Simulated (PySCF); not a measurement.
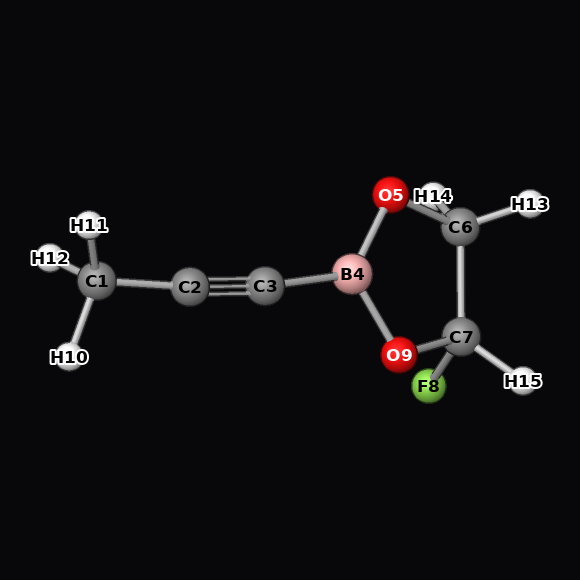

The questions are on isotropic NMR shieldings of the H atoms. Geometry: a frame of a GFN2-xTB molecular-dynamics simulation, not a minimum. Properties computed with GIAO PBE0/pcSseg-1 NMR shielding, non-relativistic, gas phase (PySCF 2.14.0).

List the isotropic NMR shieldings of the H atoms.

```tsv
atom	σ (ppm)
H10	28.02
H11	29.12
H12	30.19
H13	27.71
H14	25.66
H15	24.54
```

The PBE0/pcSseg-1 NMR shielding run behind this (15 atoms in its input) needed 67 s of wall time on one thread (processor not recorded).
